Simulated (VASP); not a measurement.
# Si beside GaAs: band line-up

The map shows the density of states layer by layer in a superlattice of Si and GaAs, 24 atoms joined at (110) planes. Calculated in VASP with the LDA functional (a plane-wave cutoff of 420 eV and 6 × 4 × 1 k-points). The diagram gives the band edges of the two bulk crystals, lined up by the potentials at the atomic cores on either side of the contact; the numbers are gaps in eV. For HSE06 the line-up is the same and the bulk edges are recomputed.

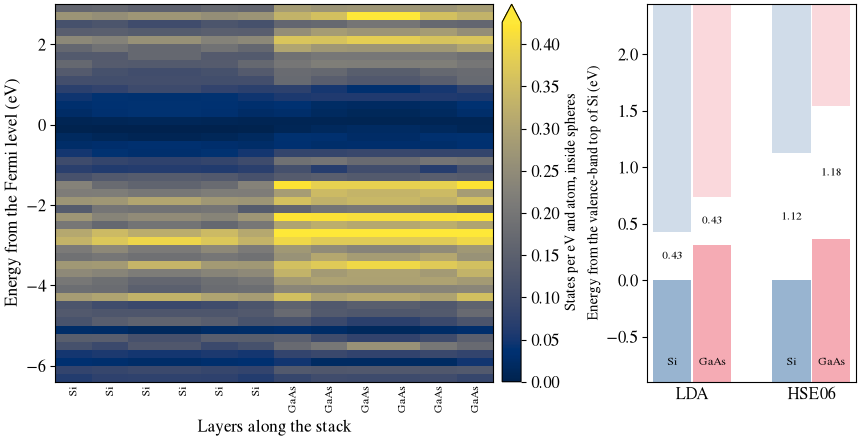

LDA puts the valence-band top of GaAs 0.31 eV above that of Si and its conduction-band bottom 0.31 eV above. HSE06 puts the valence-band top of GaAs 0.36 eV above that of Si and its conduction-band bottom 0.42 eV above. Where a computed gap is too small, the real conduction edge lies higher than drawn, which can change the order of the edges. Both share the in-plane lattice of Si, so GaAs is strained, which shifts its edges. Spin–orbit coupling is left out.

The run (VASP, SCF and DOS, LDA, GaSi2As, 24 atoms, k-mesh 6×4×1, cutoff 420 eV) took 1.7 min on 8 MPI ranks of AMD EPYC 7R43 (Zen 3), shared host.
